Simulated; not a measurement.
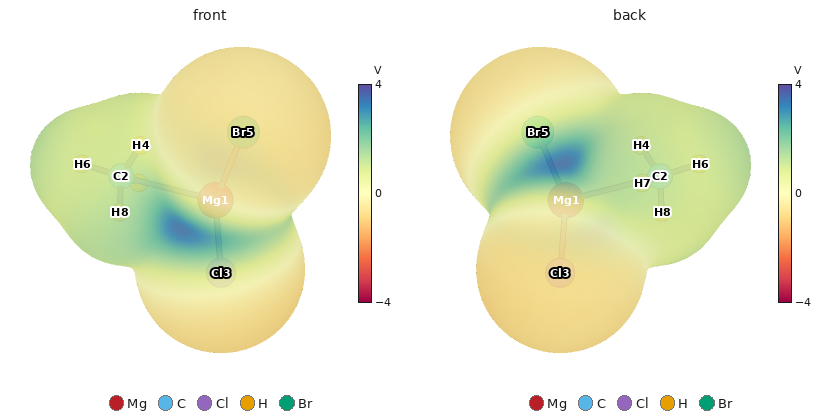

Figure 1: CH$_{4}$BrClMg. The molecular electrostatic potential painted on the density surface at 0.001 e/bohr³, seen from the front and from behind; the colour scale runs from red (negative) to blue (positive).

The product side of a reaction path; geometry: PBE0-D4/def2-TZVP.

These are results of an electronic-structure code, RKS PBE0-D4/def2-TZVPP, not measurements.

The calculation's input:

```
crystal:
  periodic: [false, false, false]
  atoms:
    - {symbol: Mg, position_ang: [-0.884145, -0.361627, -1.163212]}
    - {symbol: C, position_ang: [0.630962, 0.232004, 0.818978]}
    - {symbol: Cl, position_ang: [-0.277115, -2.435957, -1.489488]}
    - {symbol: H, position_ang: [-0.054987, 1.056981, 0.597886]}
    - {symbol: Br, position_ang: [-2.077034, 1.616493, -1.531655]}
    - {symbol: H, position_ang: [1.245738, 0.550167, 1.659504]}
    - {symbol: H, position_ang: [0.108202, -0.679703, 1.122866]}
    - {symbol: H, position_ang: [1.308278, 0.021643, -0.014779]}
basis:
  gaussian: {orbitals: def2-TZVPP}
hamiltonian: {xc: pbe0, dispersion: d4}
output: {orbitals: {seedname: orbitals}}
```

Command:

```sh
dft run in.yaml --threads 4 --pin off --events-out ev --progress --plain --max-ram 9574MiB
```

> Where is the surface potential most negative and most positive?

The most negative region (about −0.9 V) lies over Cl3, the most positive (about +3.3 V) over Mg1.

The PBE0-D4/def2-TZVPP run behind this (8 atoms in its input) took 2.4 s of wall time on 4 threads of Arm Neoverse V2. The host was shared, and the program was a development build.
